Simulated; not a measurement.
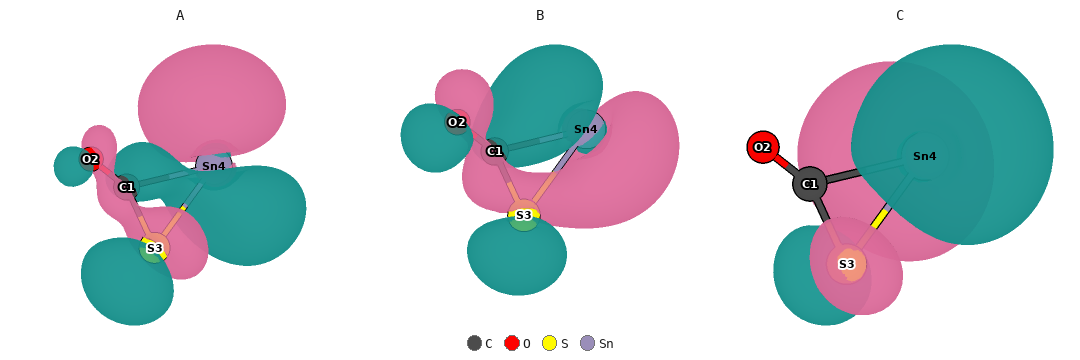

Figure. COSSn (SMILES O=[C]1[S]=[Sn]1) (triplet). Three frontier orbitals at ±0.06 Å⁻³ᐟ² (teal and pink are the two phases), in no order.

Geometry: PBE0-D3(BJ)/def2-SVP; core potentials replace the inner electrons of Sn.

Method: isolated molecule in a Gaussian basis; Kohn-Sham density functional theory, functional PBE0.

Q: Order the three orbitals by energy and name them. All are α orbitals.

A: B is the HOMO−1 (α) (−6.10 eV). Its weight (Hirshfeld) is mainly on Sn4 (about 45 %), S3 (about 20 %), C1 (about 20 %) and O2 (about 15 %); it is symmetric in the molecular plane (an in-plane orbital: σ, lone-pair or in-plane π type). C is the HOMO (α) (−5.05 eV). By Hirshfeld shares it lies mainly on Sn4 (about 90 %) and S3 (about 10 %); it changes sign across the molecular plane (π type). A is the LUMO (α) (−2.25 eV). Its weight (Hirshfeld) is mainly on Sn4 (about 70 %), S3 (about 20 %) and C1 (about 10 %); it is symmetric in the molecular plane (an in-plane orbital: σ, lone-pair or in-plane π type).

Q: What is the gap between the highest occupied and lowest empty α orbitals?

A: 2.80 eV between the orbital energies.

Time and hardware: the run behind this (4 atoms in its input) needed 19 s on one thread of Arm Neoverse V1. Launch command: `dft run input.yaml --threads 1 --pin off --max-ram 2610MiB --events-out events.jsonl --progress --plain --runs-dir runs`. The host was shared with other jobs. The program was a development build.
